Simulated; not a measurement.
# Meshes and cutoff for the phonons of SiPb (model cell, started as zinc blende)

How do the frequencies of SiPb (model cell, started as zinc blende) move with q mesh, k mesh and cutoff?

Method: DFT PBEsol, scalar-relativistic, plane waves, PAW.

The structure was built from a prototype and need not be the compound's stable phase.

**1. Set-up**

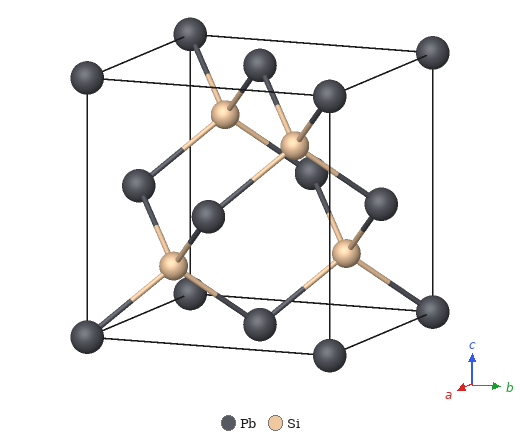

The cell as given, slightly off an axis (lead dark grey, silicon light orange). This picture shows the conventional cell, with its axes. Bonds to atoms that aren't drawn are left out. Some periodic images of atoms are drawn too.

**2. Tight relaxation**

Phonons need a cell at rest on their own settings, so the relaxation is repeated with tight tolerances on forces and stress on the k mesh and occupations of the first response run.

Input file input.yaml:

```yaml
crystal:
  lattice:
    - [0.0, 3.0937247481, 3.0937247481]
    - [3.0937247481, 0.0, 3.0937247481]
    - [3.0937247481, 3.0937247481, 0.0]
  atoms:
    - { symbol: Pb, position: [0.0, 0.0, 0.0] }
    - { symbol: Si, position: [0.25, 0.25, 0.25] }
kpoints:
  mp_grid: { grid: [12, 12, 12] }
hamiltonian:
  xc: pbesol
scf:
  occupations: { method: methfessel_paxton, width: 0.2 }
output:
  forces: true
  stress: true
  eigenvalues: true
relax:
  adjacent_minimum: "off"
  f_tol: 0.001
  max_steps: 60
  cell: { stress_tol: 0.01 }
```

On the command line:

```
$ dft run input.yaml --threads 8 --pin off --max-ram 14336MiB --backend cpu --events-out ev --progress --plain --runs-dir out
```

Numbers of over 12 decimals in the logs are rounded to 6 here.

Log:

```text
Engine: dft, x86_64-unknown-linux-gnu
Pseudopotentials: kind: paw
Pseudopotential: Pb, paw, valence charge 14, recommended cutoff 420 eV (normal), Pb.paw
Pseudopotential: Si, paw, valence charge 4, recommended cutoff 420 eV (normal), Si.paw
Functional definition: PBEsol
  exchange = pbesol_x
  correlation = pbesol_c
Crystal: 2 atoms, lattice volume = 59.221 Å³
[...]
--- Relaxed structure (1 steps of the walk, 1 accepted, 1 SCFs on fresh bases) ---
  F+E_penalty+E_count = -12375.50822495 eV   max|allowed force component| = 2.082e-16 eV/Å   (the final SCF, on the basis selected at the relaxed cell)
  cell:  # Å, volume = 59.2209 Å³
    - [0.0, 3.0937247481, 3.0937247481]
    - [3.0937247481, 0.0, 3.0937247481]
    - [3.0937247481, 3.0937247481, 0.0]
  atoms:
    - { symbol: Pb, position: [0.0, 0.0, 0.0] }
    - { symbol: Si, position: [0.25, 0.25, 0.25] }
[key lines of the parts left out:]
SCF converged after 6 iterations
Free energy (F): -12375.508225 eV
Fermi energy:    7.037332 eV
P = ⅓ Tr σ = -0.0092 GPa (-0.092 kbar)
```

It took 0.8 s on 8 threads of AMD EPYC 9R45, shared host; peak memory 0.53 GiB.

Little changed from the start: no atom moved by 0.005 Å and no cell edge by 0.1 %.

Numbers from this step:

```yaml
pressure: -0.009177 GPa
volume_per_atom: 29.61 Å³
gap_on_the_k_mesh: 0 eV
```

The forces vanish by symmetry and the pressure is -0.009 GPa, within the tolerances set. The cell now holds 29.61 Å³/atom.

**3. The dispersion**

Stability and thermal properties need the whole zone. Linear response on a 4×4×4 q mesh gives force constants as far as a supercell of that size would.

input.yaml, the sections that differ from step 2:

```yaml
output:
  eigenvalues: true
phonons:
  method: dfpt
  qmesh: [4, 4, 4]
  temperatures: { t_max: 1000, t_step: 50 }
  qpath:
    path:
      - [[0.0, 0.0, 0.0], [-0.5, -0.5, 0.0], [-0.375, -0.375, 0.25]]
      - [[-0.375, 0.0, 0.375], [0.0, 0.0, 0.0], [0.0, 0.0, 0.5], [-0.5, -0.25, 0.25], [-0.5, -0.5, 0.0]]
    npoints: 10
# crystal, kpoints, hamiltonian, scf: as in step 2
# relax: removed
```

Log:

```text
Warning: phonons: the dynamical matrix that this run interpolates holds no multipole term above the dipole-dipole one, and a site of this crystal is no centre of inversion, so its interpolated transverse optical and acoustic branches and sound speeds can stay off near Gamma, and the density of states and the thermodynamics with them. What a run solves at a wave vector of phonons.qpoints, Gamma apart, where the deck admits one, is free of this, and under fd what a larger phonons.supercell samples
[...]
Crystal: 2 atoms, lattice volume = 59.221 Å³
Basis set: ecut = 420 eV, 1139 PW (Γ), exchange–correlation on 60×60×60 points (8 copies of the dense FFT grid, shifted against one another)
Bands: 13, of which v1, the nominal top of the filled ones, is band 9 counted from 1 (8 counted from 0)
Symmetry: 24 space group operations
k-points: 72 of 1728 (time reversal used)
[...]
SCF iter   1: F=—  HF=-12375.511111 eV  |F-HF|=—  |Δ(HF+E_count)|=         —  Δρ=2.77e-3  dr2=9.61e-3  ethr=1.77e-3  ⟨swp⟩=6.1  Hψ=6226  notcnv=0
[...]
SCF iter  11: F=-12375.508225 eV  HF=-12375.508225 eV  |F-HF|=1.82e-12  |Δ(HF+E_count)|=  1.46e-11  S|Δr|=    0.00e0  Δρ=3.40e-8  dr2=8.78e-13  ethr=1.00e-12  ⟨swp⟩=6.8  Hψ=5065  notcnv=0
SCF 1 converged in 11 iterations: F = -12375.508225 eV  dr2 = 8.78e-13
[...]
SCF iter   3: F=-12375.508225 eV  HF=-12375.508225 eV  |F-HF|=1.09e-11  |Δ(HF+E_count)|=    0.00e0  S|Δr|=    0.00e0  Δρ=1.16e-7  dr2=9.96e-12  ethr=1.00e-12  ⟨swp⟩=3.9  Hψ=2969  notcnv=0
SCF 2 converged in 3 iterations: F = -12375.508225 eV  dr2 = 9.96e-12
phonons: the bands overlap, so this run is a metal and interpolates without the dipole-dipole term. If the crystal is really an insulator or semiconductor, its LO-TO splitting is missing
NSCF: frozen V_eff on 72 k-points
WARN: eigensolver did not converge in 5 slots of this pass, the one above among them; of largest residual over every band (k=38): 1 band(s) unlocked (lowest unlocked band 12, counted from 0; max residual 1.25e-4 eV among the unlocked bands, 1.25e-4 eV over every band); of lowest unlocked band (k=13): band 12
[...]
DFPT response loops at q = (0, 0, 0) (fractional): preconditioner auto → Kerker (q_TF=auto, 2.237 Å⁻¹) (partly filled bands, converged f_vac=0.008); β = 1.00, the filter's whole step (`scf.mixing.beta` (0.50) is not read by the response loops under this deck's `scf.mixing.preconditioner`; to damp them name `kerker` or `kerker_dos`, under which they read `scf.mixing.beta`, and type it under 1.00, their step now; both keys bind the ground state too); Broyden in place of MSR1
[...]
SCF converged after 11 iterations
[...]
Free energy (F): -12375.508225 eV
[...]
Internal energy: -12375.508234 eV  (E = F + TS)
E sigma→0 (E₀):  -12375.508227 eV
Entropy (-TS):   0.000009 eV (0.004 meV/atom)
Fermi energy:    7.037332 eV
[...]
--- Band table (eV; the first three rows and the last of 72) ---
  k-point 0: bands = [... 5 lower, -4.5238, 5.8713, 7.2149, 7.2149, 7.2149, 9.3862, 9.3862, 9.3862]
  k-point 1: bands = [... 5 lower, -4.4515, 5.1576, 7.0701, 7.0701, 7.4543, 9.5697, 9.5697, 9.6242]
  k-point 2: bands = [... 5 lower, -4.2379, 3.9268, 6.7583, 6.7583, 7.4293, 9.9615, 9.9615, 10.4000]
  k-point 71: bands = [... 5 lower, -1.7411, -0.3566, 3.8111, 3.9647, 9.9562, 10.9153, 11.1208, 11.5662]
--- Phonons (Γ-DFPT): 2 representative perturbations + reference (Σ response iterations 6) ---
  ASR residual: 3.144e-5 → 0.000e0 eV/Å²; symmetrization residual: 4.535e-6 eV/Å²
  ASR residual per site (eV/Å²): 3.14e-5 1.26e-6
  Γ frequencies (cm⁻¹): 0.00 0.00 0.00 281.20 281.20 281.20
--- Phonons (arbitrary-q DFPT): 8 irreducible q on the 4×4×4 mesh ---
  q = [0.0000, 0.0000, 0.0000] (star 1, of the zone-centre solve; hermiticity 1.26e-6, symmetrization 9.70e-13): -0.00 0.00 0.00 281.20 281.20 281.20
  q = [0.0000, 0.0000, 0.2500] (star 8, 2 solved perturbations on 936 of 1728 k-point pairs; hermiticity 6.51e-7, symmetrization 2.30e-12): 29.71 29.71 78.60 287.46 287.46 294.01
[...]
q = [0.0000, 0.2500, 0.2500] (star 6, 4 solved perturbations in 1608 linear systems a pass and spin channel, the states on 510 of 1728 k-point pairs; hermiticity 7.18e-7, symmetrization 4.78e-13): 38.66 38.66 81.92 285.32 285.32 302.84
[...]
sum rule: each row above includes the acoustic sum rule's correction from the zone centre's row sums; it moved no ω² by more than (0.20 cm⁻¹)²
  mesh force constants: q→R imaginary residual 2.25e-18; ASR residual 3.144e-5 → 0.000e0 eV/Å²; symmetrization residual 6.217e-15 eV/Å²
  interpolated dispersion: 62 rows × 6 modes
  density of states and harmonic sums: on the 20×20×20 q-mesh, interpolated from the force constants of a 4×4×4 supercell (no non-analytic term)
  largest difference from the sums on the solved wave vectors: F 1.27e-2 eV, S 1.68e-5 and C_V 4.01e-6 eV/K
  zero-point energy: 0.065190 eV/cell   skipped modes (ω ≤ 0): 3   left out of the sums: 6.25e-5 of the cell's modes: C_V's classical limit lies that fraction below 3 k_B per atom; for a crystal, a wire or a layer, F and S can be off by more, and a phonons.interpolated_qmesh denser along its periods is the remedy for the sampling
```

Run time: 50 s. Hardware: 8 threads; peak memory 3 GiB.

This step gave:

```yaml
sum_rule_residual_before_enforcement: 3.14e-5 eV/Å²
lowest_frequency_on_the_path: 0 cm⁻¹
point_group: -43m
highest_frequency_on_the_path_or_at_a_solved_wavevector: 309.4 cm⁻¹
mean_frequency: 175.3 cm⁻¹
debye_temperature_second_moment: 390 K
logarithmic_mean_frequency: 127 cm⁻¹
highest_optical_mode_at_the_zone_centre_no_lo_to_term: 281.2 cm⁻¹
lowest_optical_zone_centre_mode: 281.2 cm⁻¹
lowest_mode_on_the_q_mesh_acoustic_modes_at_gamma_apart: 29.71 cm⁻¹
zero_point_energy_per_atom: 32.59 meV
heat_capacity_at_300_k: 23.01 J/(mol atoms K)
vibrational_entropy_at_300_k: 38.32 J/(mol atoms K)
edges_of_the_widest_gap_between_branches_on_path_and_mesh: 117.1, 271 cm⁻¹
```

Frequencies (cm⁻¹) solved at each irreducible wavevector; negative means imaginary. Frequencies by wavevector, by row:

| q in reciprocal lattice units | star | mode 1 | mode 2 | mode 3 | mode 4 | mode 5 | mode 6 |
| --- | --- | --- | --- | --- | --- | --- | --- |
| 0 0 0 | 1 | 0 | 0 | 0 | 281.2 | 281.2 | 281.2 |
| 0 0 0.25 | 8 | 29.7 | 29.7 | 78.6 | 287.5 | 287.5 | 294 |
| 0 0 -0.5 | 4 | 34 | 34 | 109.1 | 289.8 | 289.8 | 301.2 |
| 0 0.25 0.25 | 6 | 38.7 | 38.7 | 81.9 | 285.3 | 285.3 | 302.8 |
| 0 0.25 -0.5 | 24 | 40.6 | 55.7 | 101.2 | 278.8 | 287 | 302.7 |
| 0 0.25 -0.25 | 12 | 40.4 | 56.5 | 92.6 | 277 | 288 | 300.2 |
| 0 -0.5 -0.5 | 3 | 38.1 | 38.1 | 117.1 | 286.5 | 286.5 | 309.4 |
| 0.25 -0.5 -0.25 | 6 | 52.4 | 59.1 | 101.5 | 272.3 | 285.1 | 301.5 |

Interpolated from a 4×4×4 q mesh. Phonon branches along the path, in cm⁻¹:

| point | branch 1 | branch 2 | branch 3 | branch 4 | branch 5 | branch 6 |
| --- | --- | --- | --- | --- | --- | --- |
| Γ | 0 | 0 | 0 | 281 | 281 | 281 |
| X | 38 | 38 | 117 | 286 | 286 | 309 |
| U | 44 | 53 | 106 | 274 | 287 | 304 |
| jump to K | 44 | 53 | 106 | 274 | 287 | 304 |
| Γ | 0 | 0 | 0 | 281 | 281 | 281 |
| L | 34 | 34 | 109 | 290 | 290 | 301 |
| W | 52 | 59 | 102 | 272 | 285 | 302 |
| X | 38 | 38 | 117 | 286 | 286 | 309 |

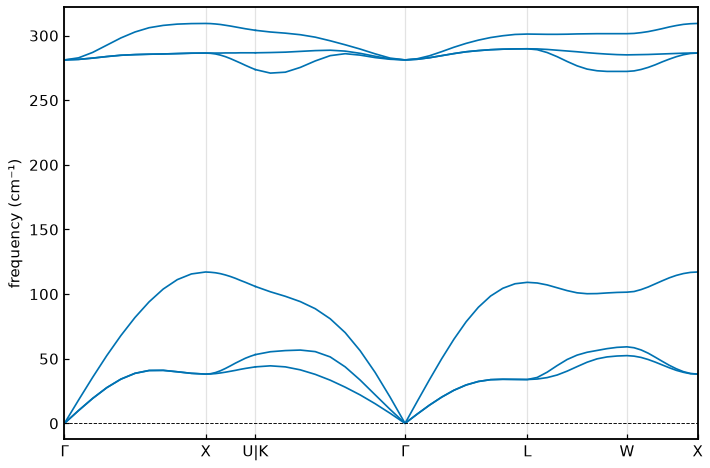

Phonon branches along the path.

Symmetry leaves 8 wavevectors to solve. The lowest mode among them, the acoustic zeros apart, lies at q = (0, 0, 0.25) and is real, 29.7 cm⁻¹.

**4. Another q mesh, q mesh 2×2×2**

The q mesh is changed to 2×2×2, to see how far the force constants must reach.

input.yaml, as its differences from that of step 3:

```diff
@@ -18,3 +18,3 @@
   method: dfpt
-  qmesh: [4, 4, 4]
+  qmesh: [2, 2, 2]
   temperatures: { t_max: 1000, t_step: 50 }
```

Log:

```text
[...]
Crystal: 2 atoms, lattice volume = 59.221 Å³
Basis set: ecut = 420 eV, 1139 PW (Γ), exchange–correlation on 60×60×60 points (8 copies of the dense FFT grid, shifted against one another)
Bands: 13, of which v1, the nominal top of the filled ones, is band 9 counted from 1 (8 counted from 0)
Symmetry: 24 space group operations
k-points: 72 of 1728 (time reversal used)
[...]
SCF iter   1: F=—  HF=-12375.511111 eV  |F-HF|=—  |Δ(HF+E_count)|=         —  Δρ=2.77e-3  dr2=9.61e-3  ethr=1.77e-3  ⟨swp⟩=6.1  Hψ=6226  notcnv=0
[...]
SCF iter  11: F=-12375.508225 eV  HF=-12375.508225 eV  |F-HF|=1.82e-12  |Δ(HF+E_count)|=  1.46e-11  S|Δr|=    0.00e0  Δρ=3.40e-8  dr2=8.78e-13  ethr=1.00e-12  ⟨swp⟩=6.8  Hψ=5065  notcnv=0
SCF 1 converged in 11 iterations: F = -12375.508225 eV  dr2 = 8.78e-13
[...]
SCF iter   3: F=-12375.508225 eV  HF=-12375.508225 eV  |F-HF|=1.09e-11  |Δ(HF+E_count)|=    0.00e0  S|Δr|=    0.00e0  Δρ=1.16e-7  dr2=9.96e-12  ethr=1.00e-12  ⟨swp⟩=3.9  Hψ=2969  notcnv=0
SCF 2 converged in 3 iterations: F = -12375.508225 eV  dr2 = 9.96e-12
[...]
SCF converged after 11 iterations
[...]
Free energy (F): -12375.508225 eV
[...]
Internal energy: -12375.508234 eV  (E = F + TS)
E sigma→0 (E₀):  -12375.508227 eV
Entropy (-TS):   0.000009 eV (0.004 meV/atom)
Fermi energy:    7.037332 eV
[...]
--- Band table (eV; the first three rows and the last of 72) ---
  k-point 0: bands = [... 5 lower, -4.5238, 5.8713, 7.2149, 7.2149, 7.2149, 9.3862, 9.3862, 9.3862]
  k-point 1: bands = [... 5 lower, -4.4515, 5.1576, 7.0701, 7.0701, 7.4543, 9.5697, 9.5697, 9.6242]
  k-point 2: bands = [... 5 lower, -4.2379, 3.9268, 6.7583, 6.7583, 7.4293, 9.9615, 9.9615, 10.4000]
  k-point 71: bands = [... 5 lower, -1.7411, -0.3566, 3.8111, 3.9647, 9.9562, 10.9153, 11.1208, 11.5662]
[...]
ASR residual: 3.144e-5 → 0.000e0 eV/Å²; symmetrization residual: 4.535e-6 eV/Å²
  ASR residual per site (eV/Å²): 3.14e-5 1.26e-6
  Γ frequencies (cm⁻¹): 0.00 0.00 0.00 281.20 281.20 281.20
--- Phonons (arbitrary-q DFPT): 3 irreducible q on the 2×2×2 mesh ---
[...]
interpolated dispersion: 62 rows × 6 modes
[...]
```

The job ended after 8.8 s (8 threads; peak memory 1.2 GiB; 61 s of CPU time).

This step gave:

* mean frequency: 176.5 cm⁻¹
* Debye temperature (second moment): 394 K
* logarithmic mean frequency: 125.1 cm⁻¹
* lowest mode on the q mesh (acoustic modes at Γ apart): 33.95 cm⁻¹
* zero-point energy per atom: 32.81 meV
* heat capacity at 300 K: 22.98 J/(mol atoms K)
* vibrational entropy at 300 K: 38.72 J/(mol atoms K)
* edges of the widest gap between branches, on path and mesh: 117.1, 281.2 cm⁻¹

Frequencies (cm⁻¹) solved at each irreducible wavevector; negative means imaginary. Frequencies by wavevector, by row:

| q in reciprocal lattice units | star | mode 1 | mode 2 | mode 3 | mode 4 | mode 5 | mode 6 |
| --- | --- | --- | --- | --- | --- | --- | --- |
| 0 0 0 | 1 | 0 | 0 | 0 | 281.2 | 281.2 | 281.2 |
| 0 0 -0.5 | 4 | 34 | 34 | 109.1 | 289.8 | 289.8 | 301.2 |
| 0 -0.5 -0.5 | 3 | 38.1 | 38.1 | 117.1 | 286.5 | 286.5 | 309.4 |

Interpolated from a 2×2×2 q mesh, rough between the solved points. Phonon branches along the path, in cm⁻¹:

| point | branch 1 | branch 2 | branch 3 | branch 4 | branch 5 | branch 6 |
| --- | --- | --- | --- | --- | --- | --- |
| Γ | 0 | 0 | 0 | 281 | 281 | 281 |
| X | 38 | 38 | 117 | 286 | 286 | 309 |
| U | 38 | 68 | 109 | 288 | 290 | 305 |
| jump to K | 38 | 68 | 109 | 288 | 290 | 305 |
| Γ | 0 | 0 | 0 | 281 | 281 | 281 |
| L | 34 | 34 | 109 | 290 | 290 | 301 |
| W | 55 | 66 | 107 | 287 | 293 | 303 |
| X | 38 | 38 | 117 | 286 | 286 | 309 |

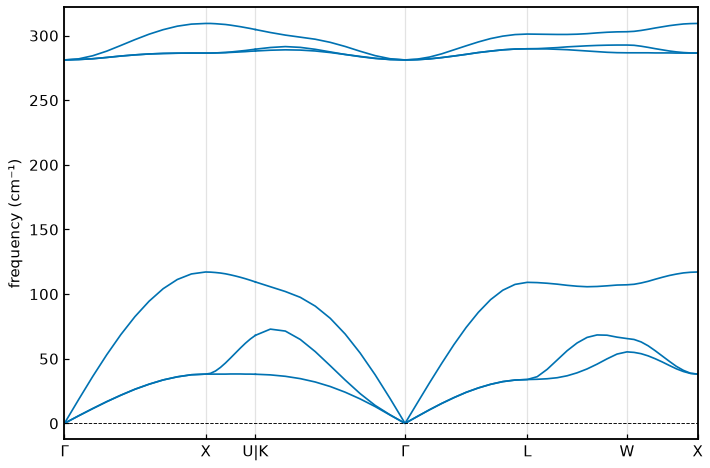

Phonon branches along the path.

The mean frequency is 176.5 cm⁻¹, +1.2 cm⁻¹ against the base run.

The highest branch reaches 309 cm⁻¹ on this path, at X. No branch goes imaginary on this path.

**5. Another q mesh, q mesh 3×3×3**

The q mesh is changed to 3×3×3, to see how far the force constants must reach.

input.yaml, as its differences from that of step 4:

```diff
@@ -18,3 +18,3 @@
   method: dfpt
-  qmesh: [2, 2, 2]
+  qmesh: [3, 3, 3]
   temperatures: { t_max: 1000, t_step: 50 }
```

Log:

```text
[...]
Crystal: 2 atoms, lattice volume = 59.221 Å³
Basis set: ecut = 420 eV, 1139 PW (Γ), exchange–correlation on 60×60×60 points (8 copies of the dense FFT grid, shifted against one another)
Bands: 13, of which v1, the nominal top of the filled ones, is band 9 counted from 1 (8 counted from 0)
Symmetry: 24 space group operations
k-points: 72 of 1728 (time reversal used)
[...]
k-point 71: bands = [... 5 lower, -1.7411, -0.3566, 3.8111, 3.9647, 9.9562, 10.9153, 11.1208, 11.5662]
[...]
ASR residual: 3.144e-5 → 0.000e0 eV/Å²; symmetrization residual: 4.535e-6 eV/Å²
  ASR residual per site (eV/Å²): 3.14e-5 1.26e-6
  Γ frequencies (cm⁻¹): 0.00 0.00 0.00 281.20 281.20 281.20
--- Phonons (arbitrary-q DFPT): 4 irreducible q on the 3×3×3 mesh ---
[...]
interpolated dispersion: 62 rows × 6 modes
[...]
[key lines of the parts left out:]
SCF converged after 11 iterations
Free energy (F): -12375.508225 eV
Fermi energy:    7.037332 eV
```

Run time: 23 s. Hardware: 8 threads; peak memory 1.9 GiB; 2.7 min of CPU time.

The mean frequency is 175.5 cm⁻¹, +0.2 cm⁻¹ against the base run.

**6. Another q mesh, q mesh 6×6×6**

The q mesh is changed to 6×6×6, to see how far the force constants must reach.

input.yaml, as its differences from that of step 5:

```diff
@@ -18,3 +18,3 @@
   method: dfpt
-  qmesh: [3, 3, 3]
+  qmesh: [6, 6, 6]
   temperatures: { t_max: 1000, t_step: 50 }
```

Log:

```text
[...]
Crystal: 2 atoms, lattice volume = 59.221 Å³
Basis set: ecut = 420 eV, 1139 PW (Γ), exchange–correlation on 60×60×60 points (8 copies of the dense FFT grid, shifted against one another)
Bands: 13, of which v1, the nominal top of the filled ones, is band 9 counted from 1 (8 counted from 0)
Symmetry: 24 space group operations
k-points: 72 of 1728 (time reversal used)
[...]
k-point 71: bands = [... 5 lower, -1.7411, -0.3566, 3.8111, 3.9647, 9.9562, 10.9153, 11.1208, 11.5662]
[...]
ASR residual: 3.144e-5 → 0.000e0 eV/Å²; symmetrization residual: 4.535e-6 eV/Å²
  ASR residual per site (eV/Å²): 3.14e-5 1.26e-6
  Γ frequencies (cm⁻¹): 0.00 0.00 0.00 281.20 281.20 281.20
--- Phonons (arbitrary-q DFPT): 16 irreducible q on the 6×6×6 mesh ---
[...]
interpolated dispersion: 62 rows × 6 modes
[...]
[key lines of the parts left out:]
SCF converged after 11 iterations
Free energy (F): -12375.508225 eV
Fermi energy:    7.037332 eV
```

Wall time 2.5 min (8 threads); peak memory 3 GiB; 19 min of CPU time.

Frequencies (cm⁻¹) solved at each irreducible wavevector; negative means imaginary. Frequencies by wavevector, by row:

| q in reciprocal lattice units | star | mode 1 | mode 2 | mode 3 | mode 4 | mode 5 | mode 6 |
| --- | --- | --- | --- | --- | --- | --- | --- |
| 0 0 0 | 1 | 0 | 0 | 0 | 281.2 | 281.2 | 281.2 |
| 0 0 0.1667 | 8 | 23.7 | 23.7 | 55.5 | 284.9 | 284.9 | 288.7 |
| 0 0 0.3333 | 8 | 32.6 | 32.6 | 95.6 | 289.2 | 289.2 | 298 |
| 0 0 -0.5 | 4 | 34 | 34 | 109.1 | 289.8 | 289.8 | 301.2 |
| 0 0.1667 0.1667 | 6 | 32.4 | 32.4 | 57.2 | 286.7 | 286.7 | 296.8 |
| 0 0.1667 0.3333 | 24 | 37.8 | 45.8 | 84.9 | 283.4 | 286.8 | 300 |
| 0 0.1667 -0.5 | 24 | 39.2 | 51.7 | 100.8 | 280.8 | 288.3 | 301.5 |
| 0 0.1667 -0.3333 | 24 | 39.1 | 51.7 | 96.5 | 279.7 | 288.6 | 300.4 |
| 0 0.1667 -0.1667 | 12 | 33.1 | 45.8 | 74.3 | 281.3 | 288 | 295.1 |
| 0 0.3333 0.3333 | 6 | 39.9 | 39.9 | 101 | 285.5 | 285.5 | 306.3 |
| 0 0.3333 -0.5 | 24 | 40.1 | 51.3 | 107.2 | 280.9 | 286.6 | 304.6 |
| 0 0.3333 -0.3333 | 12 | 42.1 | 59.9 | 102.4 | 275.6 | 287.2 | 302.9 |
| 0 -0.5 -0.5 | 3 | 38.1 | 38.1 | 117.1 | 286.5 | 286.5 | 309.4 |
| 0.1667 0.3333 -0.5 | 24 | 47 | 53.2 | 95.3 | 277.6 | 285.9 | 301.1 |
| 0.1667 0.3333 -0.3333 | 24 | 48.9 | 58.2 | 100 | 274.3 | 285.9 | 301.5 |
| 0.1667 -0.5 -0.3333 | 12 | 49.5 | 54.2 | 105.4 | 275.9 | 285.5 | 302.5 |

The mean frequency is 175.3 cm⁻¹, +0.0 cm⁻¹ against the base run.

(Part 1 of 3 ends here.)

[Logs are printed without paths, hosts, clocks, repeated set-up lines and the standing remarks that a program may print on its own settings, such as how far it seeks lower states.]

[Hosts, paths, dates, database ids (printed as entryN), source tags and the programs' standing remarks are cut or masked in the printed files.]
